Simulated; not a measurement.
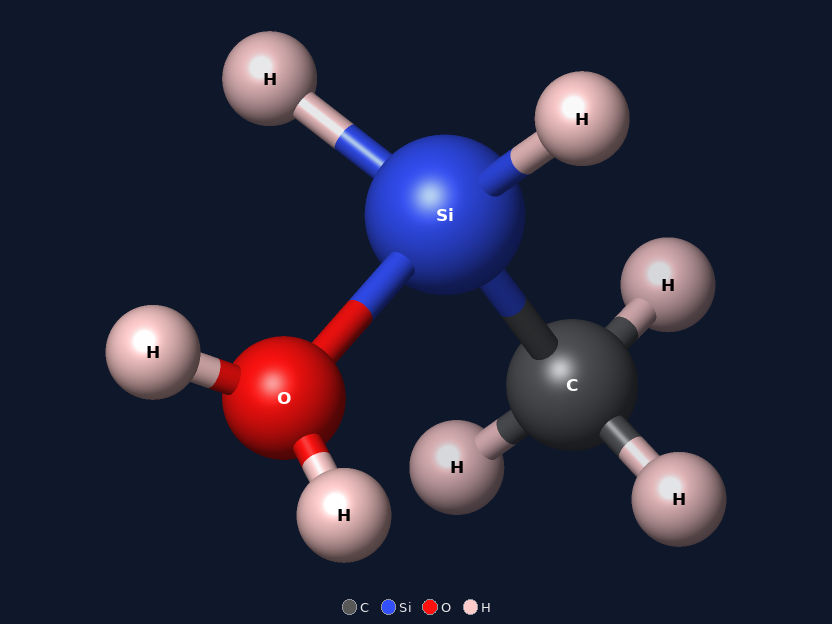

(Drawn from a calculation with the program.)

Every bond is drawn as one stick, whatever its order.

State: charge +1, singlet.

Count the atoms of each element.

CH₇OSi⁺, 10 atoms: 1 carbon, 7 hydrogen, 1 oxygen and 1 silicon.

How many atoms are distinct by symmetry?

10: 1 C, 1 Si, 1 O, 1 H, 1 H, 1 H, 1 H, 1 H, 1 H, 1 H.

Which point group does it belong to?

C1.

How many bonds of each kind are drawn?

3 C–H, 2 O–H, 2 Si–H, 1 C–Si, 1 O–Si. Sticks follow a distance rule.

Time and hardware: the PBE0-D4/def2-TZVP run behind this (10 atoms in its input) took 23 s of wall time on 2 threads of Arm Neoverse V2. The host was shared, so the time is rough. The program was a development build.
